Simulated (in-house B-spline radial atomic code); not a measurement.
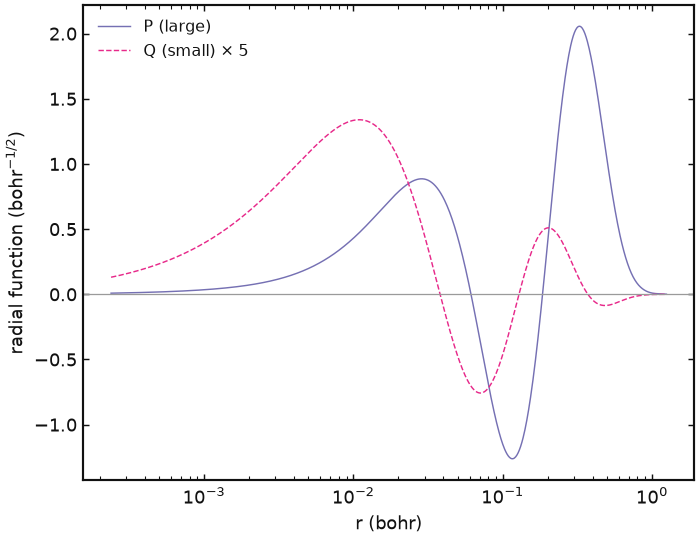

Po⁴⁶⁺ (Z = 84, 38 electrons) in the configuration [Kr] 4d2 (open shells shared over both j by 2j + 1). The calculation used an in-house B-spline radial code at this level: Dirac-Hartree-Fock, average of configuration, Fermi nucleus, basis-set limit.

```
Z = 84
electrons = 38.0
configuration = [Kr] 4d2
hamiltonian = dirac
method = hf
spin_polarised = False
nucleus = fermi
rms_radius = 5.5628
mass_number = 209
atomic_mass = 208.982430361
speed_of_light = 137.035999084
```

The plot shows the large and small radial components of one occupied spinor.

**Which spinor (n, l, j) is it?**

It is 4p1/2. The spinor has κ = 1: the large component has l = 1 and 2 radial nodes (r = 0.0614 and 0.185 bohr), the small one has l = 0. The small component carries 0.34 % of the norm; ⟨r⟩ = 0.333 bohr and the eigenvalue is −2799 eV. The nodes of P give n − l − 1 and its extent picks the shell; Q has as many nodes as P for κ < 0 and one more for κ > 0.

A run of the calculation behind this took 0.6 s of wall time on one thread (processor not recorded).
